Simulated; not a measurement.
System: the neutral protactinium atom, configuration [Rn] 5f2 6d1 7s2. Method: scalar-relativistic Kohn-Sham, PBEsol, spin-unpolarised, spherical densities, finite nucleus; computed with the in-house radial solver.

```
Z 91
configuration [Rn] 5f2 6d1 7s2
relativity scalar-relativistic
functional pbe_sol,pbe_sol
spin unpolarised
nucleus finite rms 5.6995 fm
c 137.035999084
```

The run was one of a batch (task.json lists them), launched with:
```bash
python run_ks.py task.json out
```

Wanted: the number of electrons inside radius r (solid) and the radial density 4πr²ρ (dashed).

The count levels off at 91 electrons. Half of them lie within 0.346 bohr, 90 % within 1.55 bohr and 99 % within 4.50 bohr. The radial density has minima at 0.0176, 0.0761 and 0.212 bohr, where the count stands at 1.8, 10.9 and 30.0; these part the shells that the density resolves.

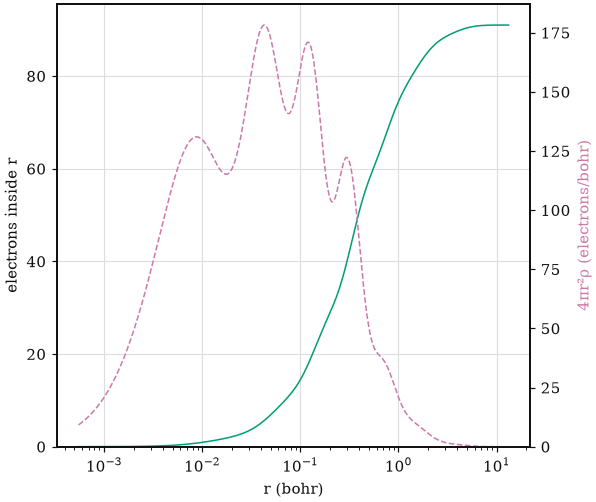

Cost: the run behind this took 0.24 s of wall time on one thread of Arm Neoverse N1. The host was shared with other jobs.
